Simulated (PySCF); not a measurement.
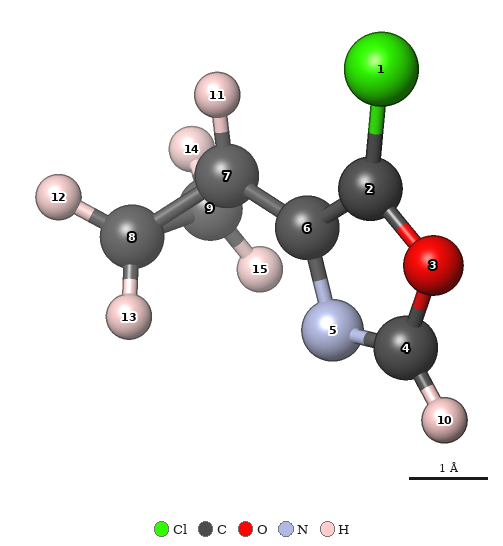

**Figure 1.** The input geometry (ball-and-stick view, seen at a tilt; atoms are numbered from 1 in the order of the input). Bond lengths as drawn: C–C 1.37 to 1.51 Å, C–Cl 1.70 Å, C–H 1.07 to 1.08 Å, C–N 1.29 to 1.37 Å and C–O 1.34 to 1.36 Å.

## Run report: C₆H₆ClNO, NMR shielding calculation

C₆H₆ClNO, SMILES Clc1ocnc1C1CC1, computed with GIAO PBE0/ANO-RCC-VDZP NMR shielding, non-relativistic, gas phase (PySCF 2.14.0).

The geometry comes from this level: GFN2-xTB. Figures and captions count atoms from 1; the log counts them from 0 in places.

## Input file
```
{"job": {"kind": "nmr", "xc": "PBE0", "basis": "ANO-RCC-VDZP", "pop": false}, "charge": 0, "multiplicity": 1}
Cl     1.070003     2.619868    -1.709566
C      1.352241     1.225210    -0.786350
O      2.633941     0.864244    -0.525386
C      2.514172    -0.249759     0.207147
N      1.297158    -0.614141     0.425601
C      0.509932     0.317426    -0.202321
C     -0.951202     0.272222    -0.198199
C     -1.654224    -0.250451     1.028082
C     -1.632069    -1.071778    -0.214795
H      3.398597    -0.746270     0.550800
H     -1.409305     1.086740    -0.743545
H     -2.574656     0.230366     1.321369
H     -1.029800    -0.566813     1.848350
H     -2.537101    -1.169505    -0.793994
H     -0.992102    -1.939368    -0.229105
```

The first line tells a small driver script what to run in PySCF; the rest is the geometry in Å.

Machine: 1 CPU thread, shared host.

Launched with:
```bash
OMP_NUM_THREADS=1 python <driver script> task.json out
```

## What the program printed
```
coarse grid: 14008 points
cycle   1  E = -821.4849474403  dE =  1.961e+00  |g| = 5.496e-01  |ddm| = 5.771e+00
cycle   2  E = -821.4076916034  dE =  7.726e-02  |g| = 8.215e-01  |ddm| = 1.239e+00
cycle   3  E = -821.5534047078  dE = -1.457e-01  |g| = 1.060e-01  |ddm| = 7.969e-01
cycle   4  E = -821.5549083217  dE = -1.504e-03  |g| = 7.205e-02  |ddm| = 1.717e-01
cycle   5  E = -821.5560180235  dE = -1.110e-03  |g| = 1.238e-02  |ddm| = 7.579e-02
cycle   6  E = -821.5560446559  dE = -2.663e-05  |g| = 5.438e-03  |ddm| = 1.471e-02
cycle   7  E = -821.5560516390  dE = -6.983e-06  |g| = 1.222e-03  |ddm| = 6.465e-03
final grid: 133432 points
cycle   8  E = -821.5523375976  dE = -3.600e-05  |g| = 1.136e-02  |ddm| = 4.614e-02
cycle   9  E = -821.5522810566  dE =  5.654e-05  |g| = 2.006e-02  |ddm| = 2.690e-02
cycle  10  E = -821.5523638549  dE = -8.280e-05  |g| = 2.643e-03  |ddm| = 1.910e-02
cycle  11  E = -821.5523655034  dE = -1.648e-06  |g| = 4.699e-04  |ddm| = 2.859e-03
cycle  12  E = -821.5523655475  dE = -4.418e-08  |g| = 1.677e-04  |ddm| = 5.798e-04
cycle  13  E = -821.5523655536  dE = -6.089e-09  |g| = 5.178e-05  |ddm| = 2.239e-04
cycle  14  E = -821.5523655543  dE = -6.905e-10  |g| = 1.620e-05  |ddm| = 7.666e-05
```

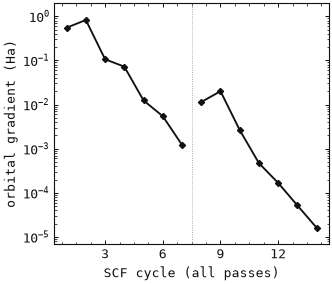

**Figure 2.** Convergence of the self-consistent field: orbital gradient against the SCF cycle. The dotted line marks the change from a coarse to the final integration grid. The first 7 cycles use a coarse grid, the final grid takes over at cycle 8, and the field converges after 14 cycles in all.

```
converged SCF energy = -821.5523655543

GIAO shielding tensors (ppm)
atom      isotropic    diamagn.    paramagn.     s11        s22        s33       span
  0 Cl     838.462    1159.277    -320.814    631.764    826.911   1056.711    424.947
  1 C       51.188     256.176    -204.988    -16.194     76.875     92.882    109.075
  2 O       20.472     393.003    -372.530    -94.375    -21.131    176.923    271.298
  3 C       42.526     254.899    -212.372    -30.364     58.747     99.196    129.560
  4 N      -17.678     325.016    -342.694   -204.420    -84.717    236.102    440.522
  5 C       48.020     250.699    -202.678    -25.605     43.386    126.280    151.884
  6 C      183.159     244.176     -61.017    149.436    174.395    225.647     76.211
  7 C      182.724     244.950     -62.226    152.175    182.465    213.530     61.356
  8 C      182.741     244.943     -62.203    152.234    182.512    213.476     61.242
  9 H       23.965      31.376      -7.411     20.156     24.426     27.314      7.157
 10 H       29.870      32.402      -2.532     21.375     29.733     38.502     17.127
 11 H       30.876      30.159       0.718     25.088     26.609     40.932     15.845
 12 H       30.822      31.946      -1.124     24.677     28.660     39.128     14.451
 13 H       30.874      30.158       0.717     25.092     26.603     40.929     15.838
 14 H       30.822      31.948      -1.126     24.672     28.662     39.133     14.461
```

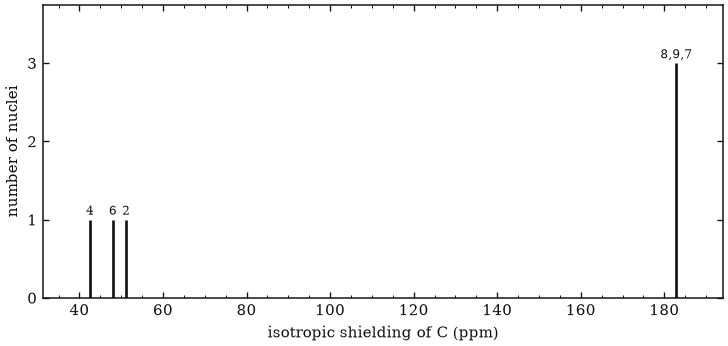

**Figure 3.** Isotropic shieldings of the carbon nuclei in this fixed geometry, labelled by atom number; shielding grows to the right, so chemical shift grows to the left. The least shielded is C4 (42.5 ppm), the most shielded C7 (183.2 ppm).

## Results in brief

```tsv
quantity	value
outcome	converged
total energy	−821.552366 hartree
HOMO	−6.54 eV
LUMO	−0.15 eV
dipole moment	0.38 D
isotropic shielding, Cl	838.5 ppm
isotropic shielding, C	42.5 to 183.2 ppm
isotropic shielding, O	20.5 ppm
isotropic shielding, N	−17.7 ppm
isotropic shielding, H	24.0 to 30.9 ppm
wall time	46 s
peak memory	0.78 GiB
```

Settings chosen away from the usual ones: PBE0/ANO-RCC-VDZP.

Hardware: one thread of Arm Neoverse V1. The machine was shared with other jobs.
